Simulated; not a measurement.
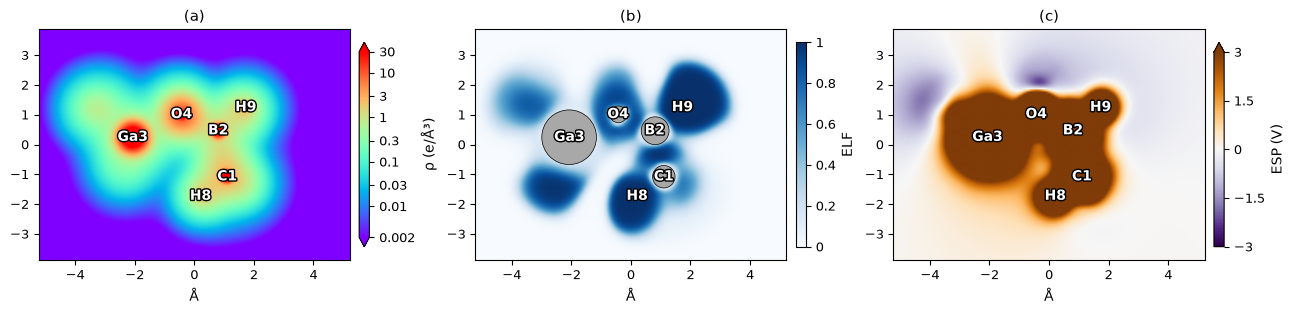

Figure. CH₆BGaO₂. (a) electron density; (b) electron localisation function; (c) molecular electrostatic potential on the plane of atoms B2, C1 and H8. Grey discs cover the atomic cores in the ELF map.

Geometry: PBE0-D3(BJ)/pcseg-1.

The calculation used isolated molecule in a Gaussian basis; Kohn-Sham density functional theory, functional PBE0.

```xyz
11

C    -0.9853    0.5918   -0.4323
B    -0.8780    0.0313    1.0316
Ga    1.7413   -1.1683    0.7228
O     0.2119   -0.5896    1.5363
O     3.1240   -1.1529    1.8663
H    -1.1647    1.6771   -0.3949
H    -1.8696    0.1733   -0.9352
H    -0.1120    0.4163   -1.0766
H    -1.8146    0.1644    1.7896
H     1.8595   -1.6919   -0.7201
H     2.8772   -0.8214    2.7404
```

**What do the fields say about this system?**

The plane passes through C, B, Ga, O and H nuclei. B–O (1.35 Å): the density is about 2.1 e/Å³ at the midpoint; the ELF peaks at about 0.90 between the atoms (a short, strongly polar bond). C–B (1.57 Å): ρ at the midpoint is about 1.4 e/Å³; the ELF peaks at about 1 between the atoms: a covalent bond. C–H (1.10 Å): ρ is about 1.9 e/Å³ halfway; the ELF climbs to about 1 towards the hydrogen, as it does in any bond to H: an ordinary covalent bond to hydrogen. B–H (1.21 Å): the density is about 1.2 e/Å³ at the midpoint; the ELF climbs to about 1 towards the hydrogen: an ordinary covalent bond to hydrogen. The ELF also peaks beside O5 and O4, away from the bonds: lone-pair regions. Outside the dense part of the molecule the potential is most negative (−2.1 V) near O4.

Cost: the run behind this (11 atoms in its input) took 12 s on 2 threads of Intel Xeon at 2.5 GHz (Skylake/Cascade Lake). The command was `dft run input.yaml --threads 2 --pin off --max-ram 4350MiB --events-out events.jsonl --progress --plain --runs-dir runs`. The host was shared, and the program was a development build.
